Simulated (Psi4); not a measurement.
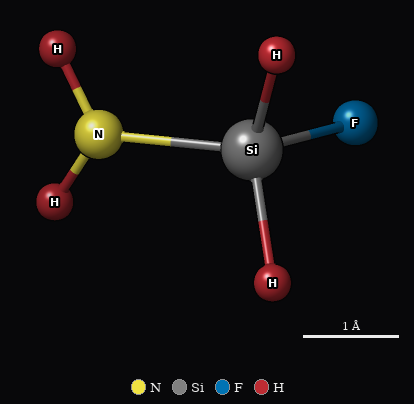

Figure 1. The input geometry (ball-and-stick view, seen at a tilt).

## Run report: SiNH4F, single-point calculation

The run: single-point calculation of SiNH4F. Method and program: r2SCAN/6-31G*, RKS (Psi4 1.11).

The run did not end well. The geometry comes from this level: PBE0-D4/def2-TZVP.

Input (calc.dat)
```
memory 1600 mb

molecule {
  N     -0.761500     0.339000    -0.625200
  Si     0.531100    -0.115700     0.373400
  F      0.515100    -1.653900     0.829800
  H     -0.786600     0.105100    -1.603600
  H     -1.682200     0.513500    -0.258400
  H      0.455900     0.676200     1.620700
  H      1.789400     0.068000    -0.382300
  symmetry c1
}

set globals {
  basis 6-31G*
  scf_type df
  diis false
  scf_initial_accelerator none
  maxiter 80
}

E, wfn = energy('r2scan', return_wfn=True)
```

Machine: 1 thread of Intel Xeon @ 2.50GHz (Skylake/Cascade Lake), 64 GiB of memory available, shared host.

Command:
```bash
psi4 -n 1 calc.dat calc.out
```

Output
```
Psi4 1.11 release

   => Loading Basis Set <=

    Name: 6-31G*
    Role: ORBITAL
    Keyword: BASIS

         ---------------------------------------------------------
                                   SCF
                              RKS Reference
                        1 Threads,   1525 MiB Core
         ---------------------------------------------------------

  ==> Geometry <==

    Molecular point group: c1
    Full point group: C1

    Geometry (in Angstrom), charge = 0, multiplicity = 1:

       Center              X                  Y                   Z               Mass
    ------------   -----------------  -----------------  -----------------  -----------------
         N           -0.973099693461     0.777978824204    -0.884057628372    14.003074004430
         SI           0.319500306539     0.323278824204     0.114542371628    27.976926534650
         F            0.303500306539    -1.214921175796     0.570942371628    18.998403162730
         H           -0.998199693461     0.544078824204    -1.862457628372     1.007825032230
         H           -1.893799693461     0.952478824204    -0.517257628372     1.007825032230
         H            0.244300306539     1.115178824204     1.361842371628     1.007825032230
         H            1.577800306539     0.506978824204    -0.641157628372     1.007825032230

  Running in c1 symmetry.

  Rotational constants: A =      0.79383  B =      0.22768  C =      0.19541 [cm^-1]
  Rotational constants: A =  23798.33053  B =   6825.59954  C =   5858.17167 [MHz]
  Nuclear repulsion =  118.587946664010346

  Charge       = 0
  Multiplicity = 1
  Electrons    = 34
  Nalpha       = 17
  Nbeta        = 17

  ==> Algorithm <==

  SCF Algorithm Type is DF.
  DIIS disabled.
  MOM disabled.
  Fractional occupation disabled.
  Guess Type is SAD.
  Energy threshold   = 1.00e-06
  Density threshold  = 1.00e-06
  Integral threshold = 1.00e-12

  ==> Primary Basis <==

  Basis Set: 6-31G*
    Blend: 6-31G*
    Number of shells: 28
    Number of basis functions: 57
    Number of Cartesian functions: 57
    Spherical Harmonics?: false
    Max angular momentum: 2

  ==> DFT Potential <==

   => LibXC <=

    Version 7.1.2

   => Composite Functional: R2SCAN <=

    r2SCAN Meta-GGA XC Functional  (0.1021/acs.jpclett.0c02405)

    Deriv               =              1
    GGA                 =           TRUE
    Meta                =           TRUE

    Exchange Hybrid     =          FALSE
    MP2 Hybrid          =          FALSE

   => Exchange Functionals <=

    1.0000   XC_MGGA_X_R2SCAN

   => Correlation Functionals <=

    1.0000   XC_MGGA_C_R2SCAN

   => LibXC Density Thresholds  <==

    XC_MGGA_C_R2SCAN:  1.00E-15
    XC_MGGA_X_R2SCAN:  1.00E-11

   => Molecular Quadrature <=

    Radial Scheme          =       TREUTLER
    Pruning Scheme         =           NONE
    Nuclear Scheme         =       TREUTLER

    Blocking Scheme        =         OCTREE
    BS radius alpha        =              1
    Pruning alpha          =              1
    Radial Points          =             75
    Spherical Points       =            302
    Total Points           =         152292
    Total Blocks           =           1201
    Max Points             =            256
    Max Functions          =             57
    Weights Tolerance      =       1.00E-15

   => Loading Basis Set <=

    Name: (6-31G* AUX)
    Role: JKFIT
    Keyword: DF_BASIS_SCF

  ==> Integral Setup <==

  DFHelper Memory: AOs need 0.011 GiB; user supplied 0.565 GiB.
  SCF_SUBTYPE=INCORE selected. In-core MEM_DF algorithm will be used.
  Using in-core AOs.

  ==> MemDFJK: Density-Fitted J/K Matrices <==

    J tasked:                   Yes
    K tasked:                    No
    wK tasked:                   No
    Memory [MiB]:               578
    Algorithm:                 Core
    Schwarz Cutoff:           1E-12
    Mask sparsity (%):       0.2462
    Fitting Condition:        1E-10

   => Auxiliary Basis Set <=

  Basis Set: (6-31G* AUX)
    Blend: CC-PVDZ-JKFIT
    Number of shells: 120
    Number of basis functions: 392
    Number of Cartesian functions: 392
    Spherical Harmonics?: false
    Max angular momentum: 3

  Cached 100.0% of DFT collocation blocks in 0.553 [GiB].

  Minimum eigenvalue in the overlap matrix is 6.9376380320E-03.
  Reciprocal condition number of the overlap matrix is 1.1662348978E-03.
    Using symmetric orthogonalization.

  ==> Pre-Iterations <==

  SCF Guess: Superposition of Atomic Densities via on-the-fly atomic UHF (no occupation information).

   -------------------------
    Irrep   Nso     Nmo
   -------------------------
     A         57      57
   -------------------------
    Total      57      57
   -------------------------

  ==> Iterations <==

                           Total Energy        Delta E     RMS |[F,P]|

   @DF-RKS iter SAD:  -445.98174444561351   -4.45982e+02   0.00000e+00
   @DF-RKS iter   1:  -446.18191839713177   -2.00174e-01   1.41549e-02
   @DF-RKS iter   2:  -445.71754772225790    4.64371e-01   2.13169e-02
   @DF-RKS iter   3:  -445.07243604520255    6.45112e-01   3.13354e-02
   @DF-RKS iter   4:  -442.49872982362092    2.57371e+00   3.89934e-02
   @DF-RKS iter   5:  -435.65858763908477    6.84014e+00   5.96134e-02
   @DF-RKS iter   6:  -426.46090395539295    9.19768e+00   5.15961e-02
   @DF-RKS iter   7:  -399.93973787383385    2.65212e+01   1.03578e-01
   @DF-RKS iter   8:  -403.49581145345803   -3.55607e+00   1.12559e-01
   @DF-RKS iter   9:  -384.30311586159849    1.91927e+01   1.14137e-01
[... 61 lines of further cycles ...]
   @DF-RKS iter  71:  -386.90950804849211   -3.69756e+00   1.11140e-01
   @DF-RKS iter  72:  -383.21194666734908    3.69756e+00   1.21670e-01
   @DF-RKS iter  73:  -386.90950804849228   -3.69756e+00   1.11140e-01
   @DF-RKS iter  74:  -383.21194666734903    3.69756e+00   1.21670e-01
   @DF-RKS iter  75:  -386.90950804849234   -3.69756e+00   1.11140e-01
   @DF-RKS iter  76:  -383.21194666734914    3.69756e+00   1.21670e-01
   @DF-RKS iter  77:  -386.90950804849257   -3.69756e+00   1.11140e-01
   @DF-RKS iter  78:  -383.21194666734925    3.69756e+00   1.21670e-01
   @DF-RKS iter  79:  -386.90950804849246   -3.69756e+00   1.11140e-01
   @DF-RKS iter  80:  -383.21194666734908    3.69756e+00   1.21670e-01

PsiException: Could not converge SCF iterations in 80 iterations.

  Failed to converge.

psi4.driver.p4util.exceptions.SCFConvergenceError: Could not converge SCF iterations in 80 iterations.

Printing out the relevant lines from the Psithon --> Python processed input file:
    core.set_global_option("BASIS", "6-31G*")
    core.set_global_option("SCF_TYPE", "df")
    core.set_global_option("DIIS", "false")
    core.set_global_option("SCF_INITIAL_ACCELERATOR", "none")
    core.set_global_option("MAXITER", 80)
--> E, wfn = energy('r2scan', return_wfn=True)

!------------------------------------------------------!
!                                                      !
!  Could not converge SCF iterations in 80 iterations. !
!                                                      !
!------------------------------------------------------!

    Psi4 run time: 0:00:58.32
```

Outcome

| quantity | value |
| --- | --- |
| outcome | not converged |
| wall time | 60 s |
| peak memory | 0.76 GiB |

What went wrong

The run did not converge: “Could not converge SCF iterations in 80 iterations.” Its last values are not results.
